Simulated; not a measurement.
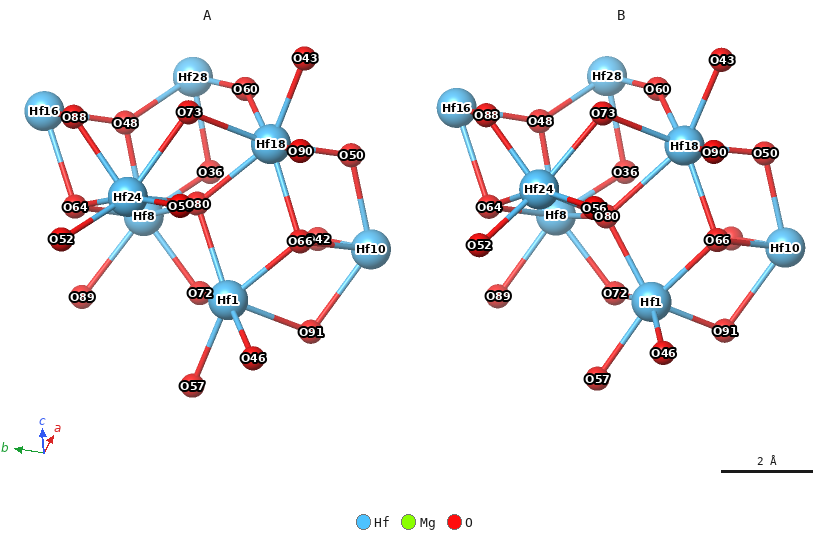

Two geometries of a defect cell of composition Hf₃₁MgO₆₃ (cell charge +1), drawn at one scale. One is the start of a relaxation, the other its converged end. Style: ball-and-stick. Shown: the atoms within 4.2 Å of the atom that moves most (axes of the cell of the calculation (origin shifted)), from a free direction.

Level of theory: DFT, PBEsol, PAW, plane waves. (plane-wave cutoff 420 eV; k-point mesh 1 × 1 × 1; mesh shifted by (0.25, 0.25, 0.25); collinear spin; atoms relaxed in a fixed cell; force threshold 0.03 eV/Å; at most 80 steps)

Q: Which of the two is the end point?

A: Structure B is the relaxed one. After 6 geometry steps the energy has fallen by 4.257 eV per cell of the calculation. The largest force component goes from 4.3 to 0.013 eV/Å. O80 moves most: 0.36 Å along [−3 0 −1]. By element the largest moves are O 0.36 Å, Hf 0.26 Å, Mg 0.07 Å. The cell doesn't change. Some distances before and after: Hf1–Hf24 3.394 → 3.761 Å, Hf1–O91 2.259 → 2.024 Å, Hf1–Hf10 3.475 → 3.286 Å, Hf18–O80 2.167 → 2.355 Å. Bond angles that change, for instance: Hf1–O80–Hf24 100.6° → 126.1°, O52–Hf24–O80 146.4° → 125.5°, O46–Hf1–O80 140.5° → 122.7°.

Limits of the set-up: the cell is charged, on a uniform background, and energies carry no finite-size correction.

The PBEsol relaxation behind this (95 atoms in its input) took 21 s of wall time on one NVIDIA H100 GPU, with 4 threads of AMD EPYC 7R13. Launch command: `dft run in.yaml --threads 4 --pin off --max-ram 42750MiB --runs-dir r --events-out ev --progress --plain --backend cuda --devices 0, --max-vram 37GiB`. The host was shared, and the program was a development build.
